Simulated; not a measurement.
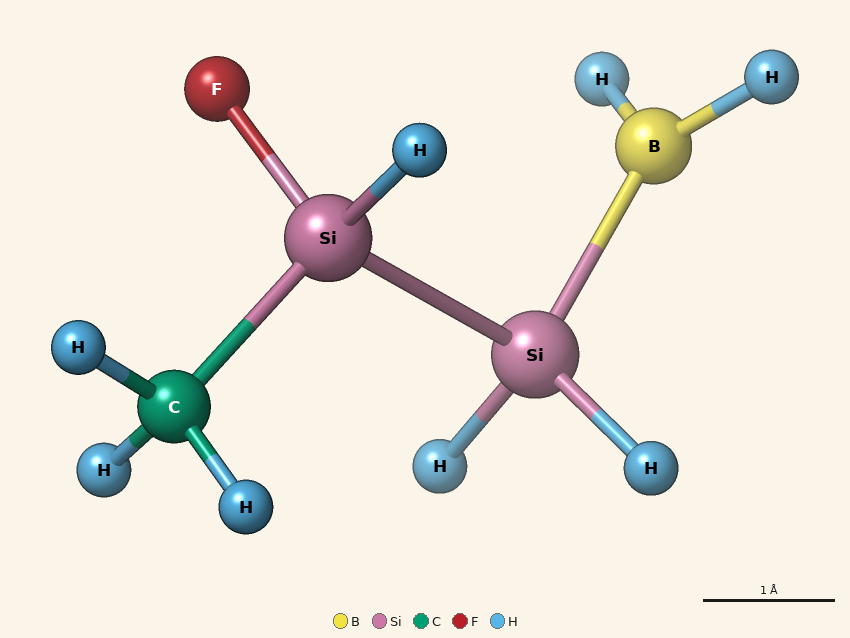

Depth is shown by fading: the farther an atom, the more it takes the colour of the background. The geometry was computed by an optimisation with PBE0-D4/def2-TZVP. Masses are those of the most abundant isotopes; constants are for the rigid equilibrium geometry.

### What kind of rotor is it, and what are its rotational constants in GHz?

An asymmetric top (C1): A = 4.52, B = 1.83, C = 1.44 GHz. Ray's parameter κ is −0.74, nearer the prolate limit.

Timing: the PBE0-D4/def2-TZVP relaxation behind this (13 atoms in its input) took 1.9 min of wall time on 4 threads of AMD EPYC 7B13. The host was shared with other jobs. The program was a development build.
